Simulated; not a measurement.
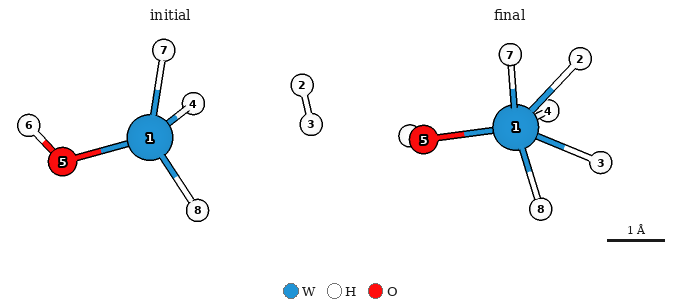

The structure of WH$_{6}$O before (left) and after (right) a relaxation, at one scale.

A ball-and-stick model, seen at a tilt.

The run was meant to prepare an end point of a later path (reaction) calculation, from a guessed geometry; whether the relaxed structure still is that end point isn't judged here.

The calculation used RKS B3LYP/def2-SVP. (no spin polarisation; force threshold 0.03 eV/Å; at most 50 steps)

> What changed between the two?

After 15 accepted moves (16 points after the start) the energy has fallen by 153.1 kJ/mol. The largest force component goes from 1.3 to 0.024 eV/Å. The line search rejected the trial step at point 14 of the run, counted from 0. The largest moves after the best rigid fit, 1.30 Å, are those of H2 and H3. By element the largest moves are H 1.30 Å, O 0.59 Å, W 0.54 Å. Among the contacts that change: W1–H2 2.917 → 1.691 Å, H2–H3 0.722 → 1.897 Å, W1–O5 1.840 → 1.878 Å, W1–H4 1.690 → 1.664 Å. New bonds form, among them: W1–H2 (2.92 → 1.69 Å), W1–H3 (2.92 → 1.69 Å). Bonds break, among them: H2–H3 (0.72 → 1.90 Å). Among the angles between lasting bonds that change: H4–W1–H7 85.9° → 118.9°, O5–W1–H7 121.4° → 110.2°, H4–W1–O5 94.6° → 83.4°. Cost: 21 s on 1 thread of AMD EPYC 9R45 96-Core Processor (Zen 5) (shared host), peak memory 0.15 GiB.

Limits of the set-up: the start holds two separate molecules, 2.5 Å apart at their closest, whose relative position is a soft coordinate and is computed without a dispersion correction.
